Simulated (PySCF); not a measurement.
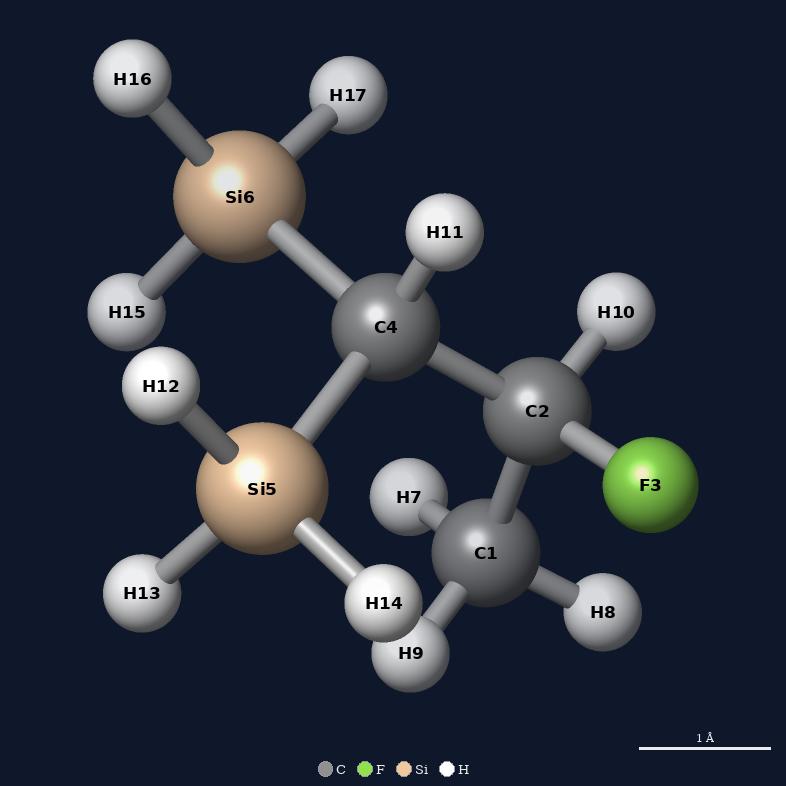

Atoms carry their numbers in the input. The computed structure is the end point of a GFN2-xTB optimisation. No frequency run is at hand to confirm it as a minimum.

Which atoms are bonded, and how long are the bonds?

| bond | length (Å) | order |
| --- | --- | --- |
| C1–C2 | 1.518 | single |
| C1–H7 | 1.086 | single |
| C1–H8 | 1.088 | single |
| C1–H9 | 1.087 | single |
| C2–F3 | 1.395 | single |
| C2–C4 | 1.520 | single |
| C2–H10 | 1.100 | single |
| C4–Si5 | 1.913 | single |
| C4–Si6 | 1.903 | single |
| C4–H11 | 1.097 | single |
| Si5–H12 | 1.464 | single |
| Si5–H13 | 1.467 | single |
| Si5–H14 | 1.460 | single |
| Si6–H15 | 1.465 | single |
| Si6–H16 | 1.462 | single |
| Si6–H17 | 1.467 | single |

The TDDFT B3LYP/def2-SVPD run behind this (17 atoms in its input) took 41 s on one thread (processor not recorded).
